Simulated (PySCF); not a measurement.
# C3H6FNSi: core binding energies at several levels of theory, part 2 of 4

PySCF 2.14.0. Atoms count from 0. Earlier steps stand in the parts before.

## Step 5: X-ray photoelectron lines: PBE0, X2C

The job: settings as JSON, then the geometry in Å.

```
{"job": {"kind": "xps", "xc": "PBE0"}, "charge": 0, "multiplicity": 1}
C      2.116371    -0.926877    -0.379398
N      0.923486    -0.548574    -0.165787
C      0.623531     0.810895    -0.101348
C     -0.655812     1.147301     0.123869
Si    -1.866338    -0.264914     0.324561
F     -3.331097     0.416635     0.575529
H      2.344536    -1.999303    -0.425787
H      2.954839    -0.218680    -0.520996
H      1.438654     1.542022    -0.237256
H     -0.947239     2.200539     0.181708
H     -1.987892    -1.089940    -0.907189
H     -1.573755    -1.097447     1.522123
```

Method: delta-SCF UKS PBE0, pcX-2 on the ionised atom, pcseg-1 elsewhere, spin-free X2C.

Output:

```text
ground state, core basis on atom 0 (C), 149 functions
  cycle   1  E = -562.20357123  |g| = 5.27e-01
  cycle   2  E = -562.13773942  |g| = 8.04e-01
  cycle   3  E = -562.25901558  |g| = 7.39e-02
  cycle   4  E = -562.25993315  |g| = 4.57e-02
  cycle   5  E = -562.26039685  |g| = 1.28e-02
  cycle   6  E = -562.26043529  |g| = 2.24e-03
  cycle   7  E = -562.26043589  |g| = 6.98e-04
  cycle   8  E = -562.26043526  |g| = 3.39e-04
  E(ground) = -562.26075692 Eh
hole in C 1s of atom 0
  cycle   1  E = -550.97311931  |g| = 1.51e+00
  cycle   2  E = -549.96202665  |g| = 1.93e+00
  cycle   3  E = -551.39055792  |g| = 5.36e-01
  cycle   4  E = -551.47763123  |g| = 3.62e-01
  cycle   5  E = -551.54837665  |g| = 8.81e-02
  cycle   6  E = -551.55149062  |g| = 3.02e-02
  cycle   7  E = -551.55202927  |g| = 6.94e-03
  cycle   8  E = -551.55212868  |g| = 3.90e-03
  cycle   9  E = -551.55219990  |g| = 3.16e-03
  cycle  10  E = -551.55224850  |g| = 1.82e-03
  cycle  11  E = -551.55225875  |g| = 6.49e-04
  cycle  12  E = -551.55226016  |g| = 2.85e-04
  E(ion) = -551.55256056 Eh   <S^2> = 0.8172   hole on atom = 1.000   binding energy = 291.385 eV
ground state, core basis on atom 1 (N), 149 functions
  cycle   1  E = -562.27066074  |g| = 7.54e-02
  cycle   2  E = -562.27030484  |g| = 4.78e-02
  cycle   3  E = -562.27033663  |g| = 4.62e-02
  cycle   4  E = -562.27080347  |g| = 1.29e-03
  cycle   5  E = -562.27080347  |g| = 6.71e-04
  cycle   6  E = -562.27080454  |g| = 4.27e-05
  E(ground) = -562.27103235 Eh
hole in N 1s of atom 1
  cycle   1  E = -546.67692594  |g| = 1.87e+00
  cycle   2  E = -544.63810598  |g| = 2.40e+00
  cycle   3  E = -547.01203142  |g| = 8.09e-01
  cycle   4  E = -547.31791247  |g| = 3.87e-01
  cycle   5  E = -547.37265822  |g| = 1.36e-01
  cycle   6  E = -547.38064059  |g| = 6.48e-02
  cycle   7  E = -547.38259948  |g| = 1.21e-02
  cycle   8  E = -547.38270357  |g| = 5.44e-03
  cycle   9  E = -547.38276272  |g| = 3.45e-03
  cycle  10  E = -547.38281814  |g| = 2.81e-03
  cycle  11  E = -547.38285393  |g| = 1.38e-03
  cycle  12  E = -547.38286728  |g| = 7.26e-04
  cycle  13  E = -547.38286817  |g| = 2.64e-04
  E(ion) = -547.38312910 Eh   <S^2> = 0.7980   hole on atom = 1.000   binding energy = 405.120 eV
ground state, core basis on atom 2 (C), 149 functions
  cycle   1  E = -562.26184915  |g| = 6.32e-02
  cycle   2  E = -562.26170398  |g| = 3.80e-02
  cycle   3  E = -562.26184749  |g| = 2.76e-02
  cycle   4  E = -562.26199782  |g| = 6.70e-03
  cycle   5  E = -562.26200940  |g| = 4.03e-04
  E(ground) = -562.26199487 Eh
hole in C 1s of atom 2
  cycle   1  E = -550.98910722  |g| = 1.52e+00
  cycle   2  E = -550.10830121  |g| = 1.94e+00
  cycle   3  E = -551.49696326  |g| = 3.61e-01
  cycle   4  E = -551.53753772  |g| = 2.24e-01
  cycle   5  E = -551.55882777  |g| = 7.21e-02
  cycle   6  E = -551.56107103  |g| = 1.07e-02
  cycle   7  E = -551.56118287  |g| = 4.98e-03
  cycle   8  E = -551.56124974  |g| = 3.21e-03
  cycle   9  E = -551.56128749  |g| = 2.84e-03
  cycle  10  E = -551.56130539  |g| = 7.94e-04
  cycle  11  E = -551.56130859  |g| = 3.55e-04
  E(ion) = -551.56133698 Eh   <S^2> = 0.7908   hole on atom = 1.000   binding energy = 291.180 eV
ground state, core basis on atom 3 (C), 149 functions
  cycle   1  E = -562.26114757  |g| = 6.08e-02
  cycle   2  E = -562.26091360  |g| = 3.71e-02
  cycle   3  E = -562.26096478  |g| = 3.40e-02
  cycle   4  E = -562.26126210  |g| = 2.54e-03
  cycle   5  E = -562.26126634  |g| = 2.96e-04
  E(ground) = -562.26134610 Eh
hole in C 1s of atom 3
  cycle   1  E = -551.03109863  |g| = 1.52e+00
  cycle   2  E = -550.32419793  |g| = 1.82e+00
  cycle   3  E = -551.54280176  |g| = 3.85e-01
  cycle   4  E = -551.59872431  |g| = 1.88e-01
  cycle   5  E = -551.61675640  |g| = 3.98e-02
  cycle   6  E = -551.61738009  |g| = 1.46e-02
  cycle   7  E = -551.61750117  |g| = 4.68e-03
  cycle   8  E = -551.61754296  |g| = 2.73e-03
  cycle   9  E = -551.61756297  |g| = 2.57e-03
  cycle  10  E = -551.61757463  |g| = 7.83e-04
  cycle  11  E = -551.61757559  |g| = 4.68e-04
  E(ion) = -551.61761883 Eh   <S^2> = 0.7851   hole on atom = 1.000   binding energy = 289.631 eV
ground state, core basis on atom 4 (Si), 160 functions
  cycle   1  E = -562.33297144  |g| = 2.11e-01
  cycle   2  E = -562.33308520  |g| = 3.79e-02
  cycle   3  E = -562.33304853  |g| = 3.28e-02
  cycle   4  E = -562.33326181  |g| = 1.21e-02
  cycle   5  E = -562.33330175  |g| = 1.52e-03
  cycle   6  E = -562.33330287  |g| = 2.77e-04
  E(ground) = -562.33386191 Eh
hole in Si 1s of atom 4
  cycle   1  E = -493.45244401  |g| = 4.38e+00
  cycle   2  E = -493.64419051  |g| = 2.00e+00
  cycle   3  E = -494.15958559  |g| = 8.02e-01
  cycle   4  E = -494.44014507  |g| = 4.04e-01
  cycle   5  E = -494.51352496  |g| = 1.13e-01
  cycle   6  E = -494.52009243  |g| = 2.70e-02
  cycle   7  E = -494.52042557  |g| = 1.10e-02
  cycle   8  E = -494.52047250  |g| = 3.22e-03
  cycle   9  E = -494.52047848  |g| = 6.54e-04
  cycle  10  E = -494.52047767  |g| = 4.92e-04
  E(ion) = -494.52101969 Eh   <S^2> = 0.7518   hole on atom = 1.000   binding energy = 1845.281 eV
hole in Si 2p of atom 4
  cycle   1  E = -558.06564386  |g| = 1.22e+00
  cycle   2  E = -558.00286679  |g| = 1.01e+00
  cycle   3  E = -558.32300041  |g| = 3.41e-01
  cycle   4  E = -558.37779150  |g| = 1.26e-01
  cycle   5  E = -558.38470288  |g| = 3.97e-02
  cycle   6  E = -558.38547300  |g| = 1.33e-02
  cycle   7  E = -558.38555642  |g| = 2.96e-03
  cycle   8  E = -558.38555980  |g| = 9.55e-04
  cycle   9  E = -558.38556110  |g| = 2.02e-04
  E(ion) = -558.38609409 Eh   <S^2> = 0.7521   hole on atom = 1.002   binding energy = 107.424 eV
  2p3/2 = 107.152 eV   2p1/2 = 107.773 eV
ground state, core basis on atom 5 (F), 149 functions
  cycle   1  E = -562.31117735  |g| = 1.10e-01
  cycle   2  E = -562.31110991  |g| = 3.93e-02
  cycle   3  E = -562.31107784  |g| = 4.29e-02
  cycle   4  E = -562.31133882  |g| = 2.75e-03
  cycle   5  E = -562.31133916  |g| = 8.42e-04
  cycle   6  E = -562.31133825  |g| = 1.20e-04
  E(ground) = -562.31167292 Eh
hole in F 1s of atom 5
  cycle   1  E = -536.02016582  |g| = 2.60e+00
  cycle   2  E = -536.17725856  |g| = 1.96e+00
  cycle   3  E = -536.90788946  |g| = 2.35e-01
  cycle   4  E = -536.90763856  |g| = 1.82e-01
  cycle   5  E = -536.92580279  |g| = 2.09e-02
  cycle   6  E = -536.92597871  |g| = 8.05e-03
  cycle   7  E = -536.92601160  |g| = 2.40e-03
  cycle   8  E = -536.92601350  |g| = 1.00e-03
  cycle   9  E = -536.92601405  |g| = 2.52e-04
  E(ion) = -536.92634667 Eh   <S^2> = 0.7550   hole on atom = 1.000   binding energy = 690.770 eV
```

Run time: 53 s. Hardware: 1 thread of Arm Neoverse V1, shared host; peak memory 0.68 GiB.

Binding energies by hole, beside the orbital energy of the ground state; the difference holds orbital relaxation and, for a density functional, its self-interaction error:

```
       hole  stands for                  environment  ΔSCF (eV; 2p as the shell's mean)  −ε (eV)   ⟨S²⟩
  C1s on C0          C0                   C=N carbon                             291.38    280.2  0.817
  N1s on N1          N1               imine nitrogen                             405.12    392.4  0.798
  C1s on C2          C2                    alkene CH                             291.18    279.8  0.791
  C1s on C3          C3                    alkene CH                             289.63    278.6  0.785
Si1s on Si4         Si4  silicon bonded to C, F, 2 H                            1845.28   1807.3  0.752
Si2p on Si4         Si4  silicon bonded to C, F, 2 H                             107.36    100.1  0.752
  F1s on F5          F5        fluorine bonded to Si                             690.77    673.6  0.755
```

With the spin-orbit splitting: Si4 2p3/2 107.15, 2p1/2 107.77 eV. The table gives each 2p level as the mean over the whole 2p shell (two parts 2p3/2, one part 2p1/2), which differs a little from the single hole in the log.

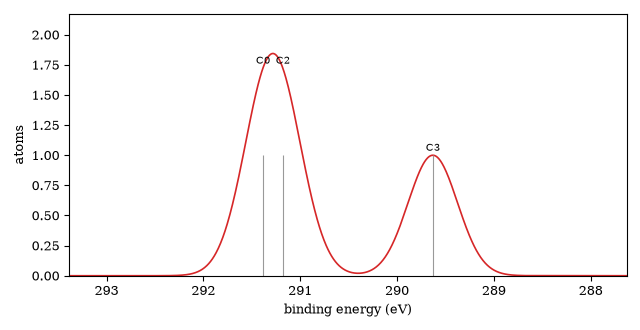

The C1s photoelectron lines, weighted by the number of atoms. Lines are broadened to a width of 0.60 eV (Gaussian).

## Step 6: X-ray photoelectron lines: PBE, X2C

Same as in step 5 but for these lines:

```diff
@@ -1,2 +1,2 @@
-{"job": {"kind": "xps", "xc": "PBE0"}, "charge": 0, "multiplicity": 1}
+{"job": {"kind": "xps", "xc": "PBE"}, "charge": 0, "multiplicity": 1}
 C      2.116371    -0.926877    -0.379398
```

With the program's defaults for keys left out, this is: delta-SCF UKS PBE, pcX-2 on the ionised atom, pcseg-1 elsewhere, spin-free X2C.

Output:

```text
ground state, core basis on atom 0 (C), 149 functions
  cycle   1  E = -562.14981403  |g| = 5.99e-01
  cycle   2  E = -561.91713327  |g| = 1.21e+00
  cycle   3  E = -562.21379853  |g| = 2.19e-01
  cycle   4  E = -562.22534001  |g| = 9.40e-02
  cycle   5  E = -562.22737338  |g| = 3.82e-02
  cycle   6  E = -562.22770859  |g| = 4.25e-03
  cycle   7  E = -562.22771371  |g| = 9.78e-04
  cycle   8  E = -562.22771274  |g| = 6.59e-04
  cycle   9  E = -562.22771356  |g| = 1.87e-04
  E(ground) = -562.22809626 Eh
hole in C 1s of atom 0
  cycle   1  E = -550.95814126  |g| = 1.52e+00
  cycle   2  E = -548.36909848  |g| = 2.56e+00
  cycle   3  E = -551.16685218  |g| = 8.36e-01
  cycle   4  E = -551.35100906  |g| = 6.35e-01
  cycle   5  E = -551.51422606  |g| = 2.14e-01
  cycle   6  E = -551.53009950  |g| = 1.19e-01
  cycle   7  E = -551.53667194  |g| = 4.27e-02
  cycle   8  E = -551.53769725  |g| = 1.30e-02
  cycle   9  E = -551.53778654  |g| = 2.21e-03
  cycle  10  E = -551.53779016  |g| = 1.17e-03
  cycle  11  E = -551.53779113  |g| = 8.33e-04
  cycle  12  E = -551.53779158  |g| = 1.78e-04
  E(ion) = -551.53815116 Eh   <S^2> = 0.7834   hole on atom = 1.000   binding energy = 290.888 eV
ground state, core basis on atom 1 (N), 149 functions
  cycle   1  E = -562.23750744  |g| = 9.42e-02
  cycle   2  E = -562.23605111  |g| = 8.61e-02
  cycle   3  E = -562.23577854  |g| = 9.17e-02
  cycle   4  E = -562.23768421  |g| = 1.14e-02
  cycle   5  E = -562.23772275  |g| = 1.86e-03
  cycle   6  E = -562.23772231  |g| = 6.91e-04
  cycle   7  E = -562.23772073  |g| = 1.47e-04
  E(ground) = -562.23798399 Eh
hole in N 1s of atom 1
  cycle   1  E = -546.65748701  |g| = 1.88e+00
  cycle   2  E = -543.37469446  |g| = 2.94e+00
  cycle   3  E = -546.66918410  |g| = 1.13e+00
  cycle   4  E = -547.19167397  |g| = 6.10e-01
  cycle   5  E = -547.29635084  |g| = 3.56e-01
  cycle   6  E = -547.33701677  |g| = 2.03e-01
  cycle   7  E = -547.36114863  |g| = 6.81e-02
  cycle   8  E = -547.36351904  |g| = 3.01e-02
  cycle   9  E = -547.36395821  |g| = 4.22e-03
  cycle  10  E = -547.36396945  |g| = 1.83e-03
  cycle  11  E = -547.36397468  |g| = 9.35e-04
  cycle  12  E = -547.36397760  |g| = 4.59e-04
  E(ion) = -547.36427282 Eh   <S^2> = 0.7723   hole on atom = 1.000   binding energy = 404.734 eV
ground state, core basis on atom 2 (C), 149 functions
  cycle   1  E = -562.22881363  |g| = 7.73e-02
  cycle   2  E = -562.22816725  |g| = 6.14e-02
  cycle   3  E = -562.22816379  |g| = 5.95e-02
  cycle   4  E = -562.22884515  |g| = 2.36e-02
  cycle   5  E = -562.22901068  |g| = 1.34e-03
  cycle   6  E = -562.22901115  |g| = 4.71e-04
  E(ground) = -562.22894994 Eh
hole in C 1s of atom 2
  cycle   1  E = -550.97111715  |g| = 1.53e+00
  cycle   2  E = -548.33486044  |g| = 2.65e+00
  cycle   3  E = -551.23452116  |g| = 7.67e-01
  cycle   4  E = -551.29729876  |g| = 7.03e-01
  cycle   5  E = -551.52116057  |g| = 2.03e-01
  cycle   6  E = -551.54036696  |g| = 8.46e-02
  cycle   7  E = -551.54376628  |g| = 2.05e-02
  cycle   8  E = -551.54395969  |g| = 5.55e-03
  cycle   9  E = -551.54397242  |g| = 3.38e-03
  cycle  10  E = -551.54397871  |g| = 8.92e-04
  cycle  11  E = -551.54398045  |g| = 3.25e-04
  E(ion) = -551.54397993 Eh   <S^2> = 0.7733   hole on atom = 1.000   binding energy = 290.753 eV
ground state, core basis on atom 3 (C), 149 functions
  cycle   1  E = -562.22814250  |g| = 7.51e-02
  cycle   2  E = -562.22710042  |g| = 6.60e-02
  cycle   3  E = -562.22667993  |g| = 7.49e-02
  cycle   4  E = -562.22825659  |g| = 1.30e-02
  cycle   5  E = -562.22830130  |g| = 2.36e-03
  cycle   6  E = -562.22830197  |g| = 5.76e-04
  cycle   7  E = -562.22830351  |g| = 1.64e-04
  E(ground) = -562.22838002 Eh
hole in C 1s of atom 3
  cycle   1  E = -551.01043297  |g| = 1.53e+00
  cycle   2  E = -549.50615006  |g| = 2.27e+00
  cycle   3  E = -551.43032672  |g| = 5.63e-01
  cycle   4  E = -551.49541446  |g| = 4.26e-01
  cycle   5  E = -551.59254196  |g| = 9.74e-02
  cycle   6  E = -551.59545853  |g| = 5.23e-02
  cycle   7  E = -551.59678430  |g| = 1.28e-02
  cycle   8  E = -551.59684933  |g| = 7.39e-03
  cycle   9  E = -551.59687714  |g| = 1.15e-03
  cycle  10  E = -551.59687811  |g| = 5.33e-04
  cycle  11  E = -551.59687808  |g| = 2.06e-04
  E(ion) = -551.59691351 Eh   <S^2> = 0.7737   hole on atom = 1.000   binding energy = 289.297 eV
ground state, core basis on atom 4 (Si), 160 functions
  cycle   1  E = -562.30026518  |g| = 2.70e-01
  cycle   2  E = -562.30023335  |g| = 5.80e-02
  cycle   3  E = -562.29978418  |g| = 6.19e-02
  cycle   4  E = -562.30029983  |g| = 3.66e-02
  cycle   5  E = -562.30070109  |g| = 5.73e-03
  cycle   6  E = -562.30070805  |g| = 1.55e-03
  cycle   7  E = -562.30070834  |g| = 5.17e-04
  cycle   8  E = -562.30070929  |g| = 1.51e-04
  E(ground) = -562.30144102 Eh
hole in Si 1s of atom 4
  cycle   1  E = -493.45462822  |g| = 4.42e+00
  cycle   2  E = -491.76011571  |g| = 2.78e+00
  cycle   3  E = -486.63608845  |g| = 3.40e+00
  cycle   4  E = -494.12311551  |g| = 9.48e-01
  cycle   5  E = -494.26639951  |g| = 8.71e-01
  cycle   6  E = -494.52580811  |g| = 1.15e-01
  cycle   7  E = -494.52676160  |g| = 1.09e-01
  cycle   8  E = -494.53267505  |g| = 2.16e-02
  cycle   9  E = -494.53292304  |g| = 8.79e-03
  cycle  10  E = -494.53294810  |g| = 5.58e-03
  cycle  11  E = -494.53296300  |g| = 1.66e-03
  cycle  12  E = -494.53296467  |g| = 5.97e-04
  cycle  13  E = -494.53296444  |g| = 1.51e-04
  E(ion) = -494.53367279 Eh   <S^2> = 0.7514   hole on atom = 1.000   binding energy = 1844.055 eV
hole in Si 2p of atom 4
  cycle   1  E = -558.04312248  |g| = 1.23e+00
  cycle   2  E = -556.67529117  |g| = 1.76e+00
  cycle   3  E = -557.93640356  |g| = 7.89e-01
  cycle   4  E = -558.30081107  |g| = 3.46e-01
  cycle   5  E = -558.34971216  |g| = 1.77e-01
  cycle   6  E = -558.36154592  |g| = 1.02e-01
  cycle   7  E = -558.36658895  |g| = 2.87e-02
  cycle   8  E = -558.36697867  |g| = 5.35e-03
  cycle   9  E = -558.36699057  |g| = 3.32e-03
  cycle  10  E = -558.36699661  |g| = 6.55e-04
  cycle  11  E = -558.36699556  |g| = 1.10e-04
  E(ion) = -558.36769389 Eh   <S^2> = 0.7515   hole on atom = 1.002   binding energy = 107.043 eV
  2p3/2 = 106.756 eV   2p1/2 = 107.387 eV
ground state, core basis on atom 5 (F), 149 functions
  cycle   1  E = -562.27780192  |g| = 1.38e-01
  cycle   2  E = -562.27739088  |g| = 6.25e-02
  cycle   3  E = -562.27675525  |g| = 8.73e-02
  cycle   4  E = -562.27798108  |g| = 1.70e-02
  cycle   5  E = -562.27805422  |g| = 6.09e-03
  cycle   6  E = -562.27806491  |g| = 4.50e-04
  E(ground) = -562.27848795 Eh
hole in F 1s of atom 5
  cycle   1  E = -535.99082714  |g| = 2.62e+00
  cycle   2  E = -534.87614516  |g| = 2.58e+00
  cycle   3  E = -536.18607156  |g| = 1.06e+00
  cycle   4  E = -536.56771807  |g| = 7.77e-01
  cycle   5  E = -536.87473132  |g| = 2.15e-01
  cycle   6  E = -536.88542956  |g| = 1.73e-01
  cycle   7  E = -536.89869758  |g| = 6.87e-02
  cycle   8  E = -536.90119061  |g| = 7.39e-03
  cycle   9  E = -536.90121558  |g| = 2.65e-03
  cycle  10  E = -536.90121786  |g| = 1.34e-03
  cycle  11  E = -536.90121927  |g| = 1.57e-04
  E(ion) = -536.90165488 Eh   <S^2> = 0.7540   hole on atom = 1.000   binding energy = 690.539 eV
```

Wall time 27 s (1 thread of Arm Neoverse V1, shared host); peak memory 0.6 GiB.

Binding energies by hole, beside the orbital energy of the ground state; the difference holds orbital relaxation and, for a density functional, its self-interaction error:

| hole | stands for | environment | ΔSCF (eV; 2p as the shell's mean) | −ε (eV) | ⟨S²⟩ |
| --- | --- | --- | --- | --- | --- |
| C1s on C0 | C0 | C=N carbon | 290.89 | 270.8 | 0.783 |
| N1s on N1 | N1 | imine nitrogen | 404.73 | 381.5 | 0.772 |
| C1s on C2 | C2 | alkene CH | 290.75 | 270.4 | 0.773 |
| C1s on C3 | C3 | alkene CH | 289.30 | 269.4 | 0.774 |
| Si1s on Si4 | Si4 | silicon bonded to C, F, 2 H | 1844.05 | 1784.1 | 0.751 |
| Si2p on Si4 | Si4 | silicon bonded to C, F, 2 H | 106.97 | 94.5 | 0.751 |
| F1s on F5 | F5 | fluorine bonded to Si | 690.54 | 659.7 | 0.754 |

With the spin-orbit splitting: Si4 2p3/2 106.76, 2p1/2 107.39 eV. The table gives each 2p level as the mean over the whole 2p shell (two parts 2p3/2, one part 2p1/2), which differs a little from the single hole in the log.

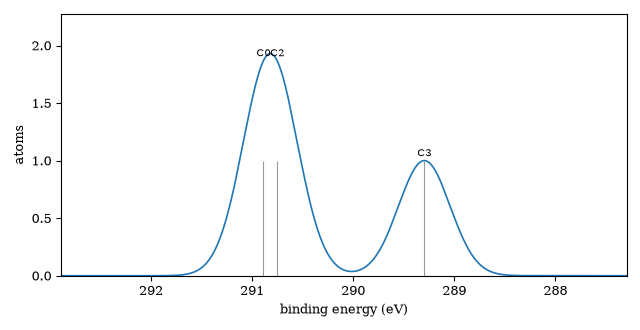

The C1s photoelectron lines, weighted by the number of atoms. Lines are broadened to a width of 0.60 eV (Gaussian).

[end of part 2 of 4]
